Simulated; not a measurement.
# 1T-ZnBr₂ bilayer: how its atoms lie

1T-ZnBr₂ bilayer; a = 3.745 Å in the plane. The picture shows the structure after relaxing cell and atoms with PBE with D3(BJ) dispersion.

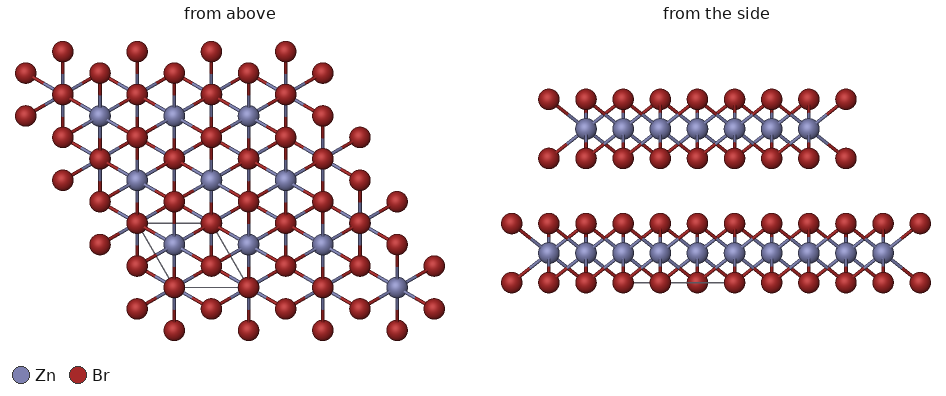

Two layers lie on one another. The gap between them, from the highest nuclei of one to the lowest of the next, measures 3.28 Å, and no bonds cross it. The closest atoms on its two sides are 3.93 Å apart. Each Zn has six Br neighbours, 2.62–2.63 Å away, at the corners of an octahedron. Seen from above, the upper and lower neighbours of Zn show at different places, turned by about 60°, which tells the octahedron from a prism.

Cost of the run (cell relaxation, PBE-D3(BJ), ZnBr2, 6 atoms, k-mesh 12×12×1, cutoff 420 eV): 77 s of wall time on 4 threads of Arm Neoverse V1, shared host.
